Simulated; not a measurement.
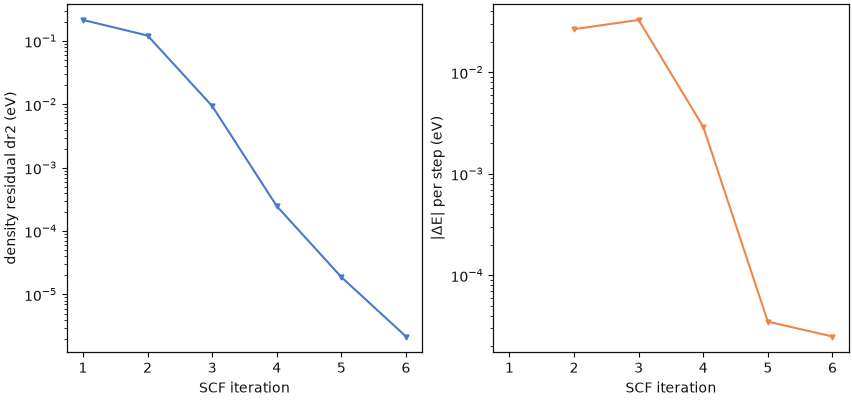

The plot shows the SCF iterations of a calculation: density residual dr2, step-to-step change of the Harris–Foulkes energy. The starting density is a sum of atomic densities corrected by a trained network.

HfH$_{5}$ (6 atoms in the cell), run with an electronic-structure code.

```
crystal:
  lattice:
    - [3.8698709013, 0.0, 0.0]
    - [-1.9349354507, 3.3514065099, 0.0]
    - [0.0, 0.0, 2.9459493923]
  atoms:
    - { symbol: Hf, position: [0.0, 0.0, 0.5] }
    - { symbol: H, position: [0.5, 0.0, 0.0] }
    - { symbol: H, position: [0.0, 0.5, 0.0] }
    - { symbol: H, position: [0.5, 0.5, 0.0] }
    - { symbol: H, position: [0.3333333333, 0.6666666667, 0.0] }
    - { symbol: H, position: [0.6666666667, 0.3333333333, 0.0] }
  symmetry: { detect: false }
basis:
  ecutwfc: 420
kpoints:
  mp_grid: { grid: [12, 12, 12] }
hamiltonian:
  xc: pbe
scf:
  occupations: { method: cold, width: 0.025 }
output:
  forces: true
  eigenvalues: true
  stress: true
```

Run as:
```bash
dft run input.yaml --threads 1 --pin off --max-ram 2560MiB --backend cpu --events-out ev --progress --plain --runs-dir out
```

**How did this run end?**

It was still iterating, at step 6, when the time limit ended it. The residual is still falling at the last step (down to 2.2 × 10⁻⁶).

The run behind this (6 atoms in its input) was stopped at its time limit after 66 s of wall time on one thread of Intel Xeon at 2.5 GHz (Skylake/Cascade Lake), with a peak memory of 0.9 GiB. The host was shared, and the program was a development build.
